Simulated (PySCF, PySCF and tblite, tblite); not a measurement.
# C₃H₃F₂NO: telling isomers apart by computed NMR

Can the signals of one isomer of C₃H₃F₂NO be assigned among several candidates?

Computed with tblite 0.8.0 (tight binding) and PySCF 2.14.0 (DFT, with response routines of our own); each step states its level. Atoms count from 0 throughout.

## Step 1: The starting structure

10 atoms, charge 0, multiplicity 1; geometry from: MMFF94s geometry. This is the first candidate.

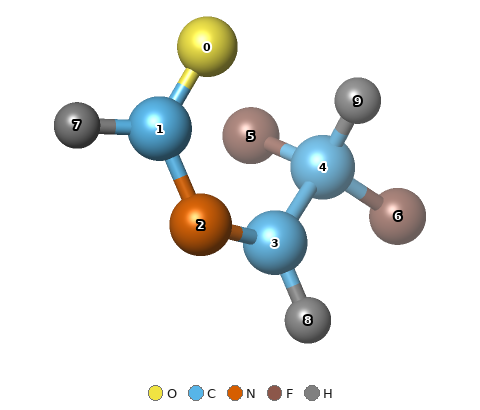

The starting geometry (oxygen yellow, carbon blue, nitrogen orange, fluorine brown, hydrogen grey), atoms numbered.

## Step 2: GFN2-xTB relaxation, isomer A, conformer 1

Job settings and geometry (Å):

```
{"job": {"xc": "GFN2-xTB", "basis": "xTB", "kind": "relax"}, "charge": 0, "multiplicity": 1}
O      1.681800    -0.631200     0.726000
C      1.679700    -0.084300    -0.382800
N      0.797800     0.852300    -0.797900
C     -0.440500     0.776100    -0.385800
C     -1.065500    -0.287100     0.516700
F     -1.022800    -1.515400    -0.075300
F     -2.387200    -0.014400     0.698500
H      2.486000    -0.318800    -1.097600
H     -1.128600     1.551400    -0.719300
H     -0.591900    -0.323800     1.495000
```

Run with:

```bash
> OMP_NUM_THREADS=1 python ens_run.py task.json out
```

The driver reads the study from task.json and runs its stages one after another.

The program printed:

```text
step      E/eV     max force
  0    -662.47383    3.521
  1    -662.54516    3.030
  2    -662.64031    0.695
  3    -662.65007    0.564
  4    -662.66801    0.629
  5    -662.68011    0.525
  6    -662.68963    0.289
  7    -662.69529    0.316
  8    -662.70134    0.343
  9    -662.70742    0.296
 10    -662.71756    0.323
 11    -662.73372    0.357
 12    -662.75365    0.514
 13    -662.76741    0.290
 14    -662.77616    0.338
 15    -662.78276    0.421
 16    -662.79048    0.335
 17    -662.80434    0.646
 18    -662.81842    0.573
 19    -662.83050    0.400
 20    -662.84150    0.267
 21    -662.84866    0.342
 22    -662.85055    0.258
 23    -662.85409    0.290
 24    -662.85594    0.340
 25    -662.85917    0.299
 26    -662.86092    0.205
 27    -662.86309    0.098
 28    -662.86425    0.068
 29    -662.86480    0.056
 30    -662.86520    0.124
 31    -662.86568    0.068
 32    -662.86615    0.061
 33    -662.86646    0.044
 34    -662.86661    0.037
 35    -662.86661    0.037
 36    -662.86670    0.034
 37    -662.86697    0.073
 38    -662.86706    0.054
 39    -662.86713    0.035
 40    -662.86729    0.040
 41    -662.86741    0.058
 42    -662.86759    0.061
 43    -662.86774    0.037
 44    -662.86782    0.020
 45    -662.86786    0.020
 46    -662.86790    0.020
 47    -662.86793    0.018
 48    -662.86796    0.017
 49    -662.86799    0.018
 50    -662.86805    0.022
 51    -662.86811    0.023
 52    -662.86816    0.023
 53    -662.86821    0.021
 54    -662.86825    0.023
 55    -662.86832    0.029
 56    -662.86843    0.034
 57    -662.86862    0.049
 58    -662.86889    0.055
 59    -662.86918    0.061
 60    -662.86953    0.065
 61    -662.86994    0.081
 62    -662.87038    0.086
 63    -662.87093    0.071
 64    -662.87141    0.072
 65    -662.87160    0.075
 66    -662.87211    0.058
 67    -662.87232    0.039
 68    -662.87249    0.033
 69    -662.87259    0.026
 70    -662.87266    0.025
 71    -662.87272    0.021
 72    -662.87278    0.025
 73    -662.87289    0.031
 74    -662.87299    0.031
 75    -662.87316    0.036
 76    -662.87336    0.033
 77    -662.87357    0.031
 78    -662.87367    0.065
 79    -662.87368    0.056
 80    -662.87386    0.030
 81    -662.87391    0.027
 82    -662.87402    0.029
 83    -662.87406    0.026
 84    -662.87414    0.019
 85    -662.87416    0.014
 86    -662.87418    0.008
 87    -662.87418    0.006
 88    -662.87419    0.004
 89    -662.87419    0.003
```

Relaxing gained 0.400 eV and moved the atoms by 0.46 Å on average (rms).

**GFN2-xTB relaxation, isomer A, conformer 2**

Job settings and geometry (Å):

```
{"job": {"xc": "GFN2-xTB", "basis": "xTB", "kind": "relax"}, "charge": 0, "multiplicity": 1}
O      1.438700    -1.358600    -0.436900
C      1.649800    -0.155300    -0.312100
N      0.852300     0.843300    -0.754600
C     -0.418000     0.791200    -0.446900
C     -1.125900    -0.208100     0.464300
F     -0.386700    -0.574700     1.531600
F     -1.486900    -1.334500    -0.202500
H      2.592200     0.190000     0.183300
H     -1.066100     1.546700    -0.887300
H     -2.040500     0.264600     0.838500
```

The program printed:

```text
step      E/eV     max force
  0    -662.33957    3.757
  1    -662.41183    3.315
  2    -662.51847    0.689
  3    -662.53200    0.589
  4    -662.56980    0.775
  5    -662.58672    0.709
  6    -662.60472    0.400
  7    -662.61829    0.415
  8    -662.63093    0.442
  9    -662.63945    0.323
 10    -662.64712    0.250
 11    -662.65548    0.253
 12    -662.66490    0.270
 13    -662.67332    0.280
 14    -662.68039    0.344
 15    -662.68862    0.353
 16    -662.69772    0.322
 17    -662.70761    0.364
 18    -662.71932    0.334
 19    -662.72770    0.987
 20    -662.73717    0.219
 21    -662.74220    0.251
 22    -662.74691    0.356
 23    -662.74999    0.249
 24    -662.75419    0.227
 25    -662.75524    0.184
 26    -662.75583    0.064
 27    -662.75612    0.050
 28    -662.75689    0.050
 29    -662.75713    0.055
 30    -662.75750    0.061
 31    -662.75792    0.055
 32    -662.75852    0.055
 33    -662.75901    0.057
 34    -662.75932    0.049
 35    -662.75955    0.042
 36    -662.75983    0.040
 37    -662.76017    0.043
 38    -662.76050    0.054
 39    -662.76087    0.060
 40    -662.76135    0.062
 41    -662.76198    0.057
 42    -662.76265    0.068
 43    -662.76320    0.072
 44    -662.76367    0.067
 45    -662.76419    0.068
 46    -662.76501    0.089
 47    -662.76639    0.127
 48    -662.76845    0.169
 49    -662.77147    0.205
 50    -662.77569    0.213
 51    -662.77684    0.319
 52    -662.76890    0.646
 53    -662.78214    0.323
 54    -662.78404    0.087
 55    -662.78707    0.196
 56    -662.78894    0.142
 57    -662.79167    0.131
 58    -662.79241    0.065
 59    -662.79320    0.093
 60    -662.79390    0.077
 61    -662.79469    0.073
 62    -662.79505    0.079
 63    -662.79588    0.087
 64    -662.79680    0.104
 65    -662.79785    0.073
 66    -662.79789    0.184
 67    -662.79863    0.064
 68    -662.79890    0.037
 69    -662.79890    0.037
 70    -662.79897    0.028
 71    -662.79906    0.031
 72    -662.79908    0.030
 73    -662.79911    0.020
 74    -662.79915    0.019
 75    -662.79918    0.035
 76    -662.79926    0.036
 77    -662.79934    0.031
 78    -662.79942    0.029
 79    -662.79949    0.030
 80    -662.79958    0.033
 81    -662.79967    0.033
 82    -662.79975    0.021
 83    -662.79979    0.018
 84    -662.79981    0.015
 85    -662.79982    0.008
 86    -662.79983    0.005
 87    -662.79983    0.004
 88    -662.79983    0.004
 89    -662.79983    0.005
 90    -662.79983    0.005
 91    -662.79984    0.005
 92    -662.79984    0.007
 93    -662.79985    0.009
 94    -662.79986    0.012
 95    -662.79987    0.010
 96    -662.79988    0.011
 97    -662.79989    0.012
 98    -662.79990    0.012
 99    -662.79991    0.012
100    -662.79994    0.016
101    -662.79998    0.025
102    -662.80002    0.027
103    -662.80005    0.021
104    -662.80007    0.010
105    -662.80008    0.009
106    -662.80009    0.011
107    -662.80010    0.008
108    -662.80010    0.008
109    -662.80011    0.007
110    -662.80011    0.010
111    -662.80012    0.013
112    -662.80013    0.011
113    -662.80014    0.005
114    -662.80014    0.006
115    -662.80014    0.004
116    -662.80014    0.002
```

Relaxing gained 0.461 eV and moved the atoms by 0.61 Å on average (rms).

## Step 3: Shieldings, isomer A, conformer 1: PBE0/pcSseg-1

Job settings and geometry (Å):

```
{"job": {"xc": "PBE0", "basis": "pcSseg-1", "kind": "nmr", "pop": true}, "charge": 0, "multiplicity": 1}
O      2.461753    -0.282699     0.611488
C      1.772688    -0.140561    -0.357832
N      0.783466     0.773650    -0.511658
C     -0.424116     0.829528    -0.215834
C     -1.192877    -0.288702     0.464592
F     -0.765663    -1.498472     0.041003
F     -2.508572    -0.204426     0.171894
H      1.966289    -0.645954    -1.325713
H     -1.003504     1.713233    -0.463124
H     -1.080579    -0.250942     1.562656
```

The program printed:

```text
coarse grid: 9440 points
cycle   1  E = -444.9815968390  dE =  1.283e+00  |g| = 1.021e+00  |ddm| = 2.818e+00
cycle   2  E = -443.8121199435  dE =  1.169e+00  |g| = 2.506e+00  |ddm| = 2.329e+00
cycle   3  E = -445.1342426706  dE = -1.322e+00  |g| = 4.543e-01  |ddm| = 2.035e+00
cycle   4  E = -445.1718281179  dE = -3.759e-02  |g| = 1.672e-01  |ddm| = 4.052e-01
cycle   5  E = -445.1751282024  dE = -3.300e-03  |g| = 8.918e-02  |ddm| = 1.310e-01
cycle   6  E = -445.1768889537  dE = -1.761e-03  |g| = 1.839e-02  |ddm| = 6.382e-02
cycle   7  E = -445.1769578505  dE = -6.890e-05  |g| = 5.844e-03  |ddm| = 1.469e-02
cycle   8  E = -445.1769637163  dE = -5.866e-06  |g| = 1.948e-03  |ddm| = 4.767e-03
final grid: 95152 points
cycle   9  E = -445.2396269943  dE = -1.685e-05  |g| = 1.224e-02  |ddm| = 1.957e-02
cycle  10  E = -445.2395461392  dE =  8.086e-05  |g| = 2.414e-02  |ddm| = 2.281e-02
cycle  11  E = -445.2396546448  dE = -1.085e-04  |g| = 2.447e-03  |ddm| = 1.574e-02
cycle  12  E = -445.2396557970  dE = -1.152e-06  |g| = 4.054e-04  |ddm| = 1.553e-03
cycle  13  E = -445.2396558203  dE = -2.329e-08  |g| = 1.754e-04  |ddm| = 3.750e-04
cycle  14  E = -445.2396558257  dE = -5.437e-09  |g| = 7.096e-05  |ddm| = 1.427e-04
cycle  15  E = -445.2396558267  dE = -9.497e-10  |g| = 1.124e-05  |ddm| = 4.550e-05
converged SCF energy = -445.2396558267

GIAO shielding tensors (ppm)
atom      isotropic    diamagn.    paramagn.     s11        s22        s33       span
  0 O     -158.522     397.932    -556.454   -584.722   -229.735    338.891    923.613
  1 C       19.085     248.187    -229.101    -79.583     49.131     87.709    167.292
  2 N     -149.568     333.678    -483.246   -404.121   -158.918    114.334    518.455
  3 C       32.137     254.663    -222.526    -38.610     20.563    114.457    153.067
  4 C       71.957     241.252    -169.295     51.217     70.002     94.652     43.435
  5 F      319.856     474.367    -154.511    221.400    343.578    394.591    173.191
  6 F      326.556     470.047    -143.491    212.609    352.865    414.194    201.585
  7 H       22.306      27.516      -5.210     20.776     21.981     24.159      3.382
  8 H       24.161      29.032      -4.871     22.403     23.397     26.682      4.279
  9 H       25.274      28.108      -2.834     21.938     25.485     28.399      6.460
```

Wall time 9.7 s (1 thread of AMD EPYC 7B13, shared host); peak memory 0.65 GiB.

This run: HOMO -7.88 eV, LUMO -1.94 eV; dipole 2.55 D.

## Step 4: Shieldings, isomer A, conformer 2: PBE0/pcSseg-1

Job settings and geometry (Å):

```
{"job": {"xc": "PBE0", "basis": "pcSseg-1", "kind": "nmr", "pop": false}, "charge": 0, "multiplicity": 1}
O      2.309307    -1.163991    -0.620116
C      1.824417    -0.136258    -0.250439
N      0.750959     0.495249    -0.779203
C     -0.472329     0.572422    -0.573257
C     -1.235321    -0.166360     0.513451
F     -0.494166    -1.139624     1.076478
F     -2.344426    -0.741101    -0.002945
H      2.312095     0.536109     0.490325
H     -1.084375     1.222954    -1.191004
H     -1.557277     0.525256     1.314182
```

The program printed:

```text
coarse grid: 9440 points
cycle   1  E = -444.9734972324  dE =  1.299e+00  |g| = 1.029e+00  |ddm| = 2.820e+00
cycle   2  E = -443.3827259984  dE =  1.591e+00  |g| = 2.758e+00  |ddm| = 2.535e+00
cycle   3  E = -445.1131800212  dE = -1.730e+00  |g| = 5.359e-01  |ddm| = 2.288e+00
cycle   4  E = -445.1688097421  dE = -5.563e-02  |g| = 1.684e-01  |ddm| = 4.634e-01
cycle   5  E = -445.1714530500  dE = -2.643e-03  |g| = 1.083e-01  |ddm| = 1.525e-01
cycle   6  E = -445.1740428613  dE = -2.590e-03  |g| = 2.083e-02  |ddm| = 7.757e-02
cycle   7  E = -445.1741306384  dE = -8.778e-05  |g| = 6.468e-03  |ddm| = 1.633e-02
cycle   8  E = -445.1741374577  dE = -6.819e-06  |g| = 2.447e-03  |ddm| = 5.417e-03
final grid: 95152 points
cycle   9  E = -445.2371490182  dE = -1.154e-05  |g| = 1.312e-02  |ddm| = 1.878e-02
cycle  10  E = -445.2370543267  dE =  9.469e-05  |g| = 2.607e-02  |ddm| = 2.473e-02
cycle  11  E = -445.2371807016  dE = -1.264e-04  |g| = 2.521e-03  |ddm| = 1.712e-02
cycle  12  E = -445.2371819299  dE = -1.228e-06  |g| = 4.080e-04  |ddm| = 1.590e-03
cycle  13  E = -445.2371819542  dE = -2.425e-08  |g| = 1.794e-04  |ddm| = 3.908e-04
cycle  14  E = -445.2371819599  dE = -5.781e-09  |g| = 6.837e-05  |ddm| = 1.473e-04
cycle  15  E = -445.2371819608  dE = -8.753e-10  |g| = 1.201e-05  |ddm| = 4.434e-05
converged SCF energy = -445.2371819608

GIAO shielding tensors (ppm)
atom      isotropic    diamagn.    paramagn.     s11        s22        s33       span
  0 O     -154.117     396.853    -550.969   -571.153   -232.971    341.774    912.927
  1 C       23.502     247.870    -224.369    -78.287     60.947     87.846    166.133
  2 N     -143.099     333.281    -476.380   -398.618   -152.796    122.116    520.734
  3 C       37.620     255.564    -217.944    -32.857     26.610    119.107    151.963
  4 C       70.545     239.580    -169.035     52.461     70.378     88.797     36.335
  5 F      321.876     474.565    -152.689    225.819    341.393    398.417    172.598
  6 F      317.496     470.237    -152.741    207.646    338.689    406.153    198.507
  7 H       22.396      27.464      -5.067     20.613     22.026     24.550      3.937
  8 H       24.265      28.962      -4.697     22.346     23.702     26.749      4.403
  9 H       25.463      27.527      -2.064     22.111     25.302     28.975      6.865
```

Run time: 7.7 s. Hardware: 1 thread of AMD EPYC 7B13, shared host; peak memory 0.65 GiB.

This run: HOMO -7.79 eV, LUMO -1.86 eV; dipole 4.66 D.

## Step 5: Couplings, isomer A, conformer 1: B3LYP/pcJ-1+6-31G*

Job settings and geometry (Å):

```
{"job": {"xc": "B3LYP", "basis": {"default": "6-31G*", "H": "pcJ-1", "F": "pcJ-1"}, "nuclei": ["H", "F", "P", "Si", "B"], "kind": "j"}, "charge": 0, "multiplicity": 1}
O      2.461753    -0.282699     0.611488
C      1.772688    -0.140561    -0.357832
N      0.783466     0.773650    -0.511658
C     -0.424116     0.829528    -0.215834
C     -1.192877    -0.288702     0.464592
F     -0.765663    -1.498472     0.041003
F     -2.508572    -0.204426     0.171894
H      1.966289    -0.645954    -1.325713
H     -1.003504     1.713233    -0.463124
H     -1.080579    -0.250942     1.562656
```

The program printed:

```text
coarse grid: 9440 points
cycle   1  E = -445.5456228494  dE =  1.267e+00  |g| = 1.079e+00  |ddm| = 3.126e+00
cycle   2  E = -443.2515580103  dE =  2.294e+00  |g| = 3.001e+00  |ddm| = 3.040e+00
cycle   3  E = -445.6361411688  dE = -2.385e+00  |g| = 7.493e-01  |ddm| = 2.886e+00
cycle   4  E = -445.7590332115  dE = -1.229e-01  |g| = 1.424e-01  |ddm| = 6.640e-01
cycle   5  E = -445.7573236343  dE =  1.710e-03  |g| = 1.768e-01  |ddm| = 2.518e-01
cycle   6  E = -445.7643434676  dE = -7.020e-03  |g| = 1.838e-02  |ddm| = 1.344e-01
cycle   7  E = -445.7644120699  dE = -6.860e-05  |g| = 6.832e-03  |ddm| = 1.844e-02
cycle   8  E = -445.7644218132  dE = -9.743e-06  |g| = 2.453e-03  |ddm| = 7.081e-03
final grid: 95152 points
cycle   9  E = -445.7424995330  dE = -8.179e-05  |g| = 8.677e-03  |ddm| = 1.627e-02
cycle  10  E = -445.7424710603  dE =  2.847e-05  |g| = 1.527e-02  |ddm| = 1.672e-02
cycle  11  E = -445.7425122391  dE = -4.118e-05  |g| = 2.573e-03  |ddm| = 1.165e-02
cycle  12  E = -445.7425134833  dE = -1.244e-06  |g| = 5.397e-04  |ddm| = 2.069e-03
cycle  13  E = -445.7425135309  dE = -4.759e-08  |g| = 1.702e-04  |ddm| = 4.777e-04
cycle  14  E = -445.7425135361  dE = -5.127e-09  |g| = 7.501e-05  |ddm| = 1.727e-04
cycle  15  E = -445.7425135372  dE = -1.173e-09  |g| = 8.903e-06  |ddm| = 5.423e-05
cycle  16  E = -445.7425135372  dE = -1.671e-11  |g| = 3.494e-06  |ddm| = 1.036e-05
converged SCF energy = -445.7425135372

Indirect spin-spin couplings (Hz)
  i      j    bonds     total        FC       PSO       DSO        SD
  5 F    6 F    2    270.673    41.824   135.772    -0.626    93.704
  5 F    7 H    5      1.305     1.311    -0.571     0.434     0.131
  5 F    8 H    3      9.199    11.131     0.270    -1.899    -0.303
  5 F    9 H    2     59.524    62.929     1.063    -0.852    -3.615
  6 F    7 H    5      1.816     2.189     0.651    -0.967    -0.056
  6 F    8 H    3      3.592     3.048     0.744     0.292    -0.492
  6 F    9 H    2     60.270    63.765     1.027    -1.010    -3.512
  7 H    8 H    4     -1.425    -0.845     1.113    -1.694         -
  7 H    9 H    5      2.466     2.862     0.874    -1.270         -
  8 H    9 H    3      0.214     0.607     0.971    -1.364         -
```

It took 12 s on 1 thread of AMD EPYC 7B13, shared host; peak memory 0.73 GiB.

In short: HOMO -7.35 eV, LUMO -1.91 eV; dipole 2.35 D.

## Step 6: Couplings, isomer A, conformer 2: B3LYP/pcJ-1+6-31G*

Job settings and geometry (Å):

```
{"job": {"xc": "B3LYP", "basis": {"default": "6-31G*", "H": "pcJ-1", "F": "pcJ-1"}, "nuclei": ["H", "F", "P", "Si", "B"], "kind": "j"}, "charge": 0, "multiplicity": 1}
O      2.309307    -1.163991    -0.620116
C      1.824417    -0.136258    -0.250439
N      0.750959     0.495249    -0.779203
C     -0.472329     0.572422    -0.573257
C     -1.235321    -0.166360     0.513451
F     -0.494166    -1.139624     1.076478
F     -2.344426    -0.741101    -0.002945
H      2.312095     0.536109     0.490325
H     -1.084375     1.222954    -1.191004
H     -1.557277     0.525256     1.314182
```

The program printed:

```text
coarse grid: 9440 points
cycle   1  E = -445.5367742384  dE =  1.284e+00  |g| = 1.088e+00  |ddm| = 3.134e+00
cycle   2  E = -442.9868818007  dE =  2.550e+00  |g| = 3.061e+00  |ddm| = 3.103e+00
cycle   3  E = -445.6146238617  dE = -2.628e+00  |g| = 7.948e-01  |ddm| = 2.974e+00
cycle   4  E = -445.7547187371  dE = -1.401e-01  |g| = 1.498e-01  |ddm| = 6.721e-01
cycle   5  E = -445.7531173484  dE =  1.601e-03  |g| = 1.919e-01  |ddm| = 2.793e-01
cycle   6  E = -445.7612628842  dE = -8.146e-03  |g| = 1.891e-02  |ddm| = 1.450e-01
cycle   7  E = -445.7613325042  dE = -6.962e-05  |g| = 7.986e-03  |ddm| = 2.000e-02
cycle   8  E = -445.7613446023  dE = -1.210e-05  |g| = 3.014e-03  |ddm| = 7.232e-03
cycle   9  E = -445.7613460458  dE = -1.443e-06  |g| = 7.919e-04  |ddm| = 2.436e-03
final grid: 95152 points
cycle  10  E = -445.7398696888  dE = -8.198e-05  |g| = 7.339e-03  |ddm| = 1.437e-02
cycle  11  E = -445.7398515305  dE =  1.816e-05  |g| = 1.249e-02  |ddm| = 1.323e-02
cycle  12  E = -445.7398786386  dE = -2.711e-05  |g| = 2.236e-03  |ddm| = 9.343e-03
cycle  13  E = -445.7398795725  dE = -9.339e-07  |g| = 5.528e-04  |ddm| = 1.934e-03
cycle  14  E = -445.7398796221  dE = -4.963e-08  |g| = 1.593e-04  |ddm| = 4.615e-04
cycle  15  E = -445.7398796269  dE = -4.750e-09  |g| = 6.358e-05  |ddm| = 1.656e-04
cycle  16  E = -445.7398796277  dE = -8.449e-10  |g| = 1.038e-05  |ddm| = 4.947e-05
converged SCF energy = -445.7398796277

Indirect spin-spin couplings (Hz)
  i      j    bonds     total        FC       PSO       DSO        SD
  5 F    6 F    2    276.286    41.909   140.390    -0.627    94.614
  5 F    7 H    5      5.843     5.837    -0.093     0.033     0.066
  5 F    8 H    3     14.457    16.440     0.258    -2.082    -0.158
  5 F    9 H    2     60.961    64.570     0.782    -0.896    -3.496
  6 F    7 H    5      3.672     4.124     0.825    -1.198    -0.078
  6 F    8 H    3      0.463    -0.425     1.183    -0.001    -0.293
  6 F    9 H    2     58.458    61.679     1.444    -0.996    -3.670
  7 H    8 H    4     -2.122    -1.560     1.092    -1.653         -
  7 H    9 H    5      1.521     1.606     0.156    -0.241         -
  8 H    9 H    3     -0.086     0.032     0.484    -0.602         -
```

Run time: 12 s. Hardware: 1 thread of AMD EPYC 7B13, shared host; peak memory 0.73 GiB.

In short: HOMO -7.27 eV, LUMO -1.83 eV; dipole 4.40 D.

(Part 1 of 3 ends here.)
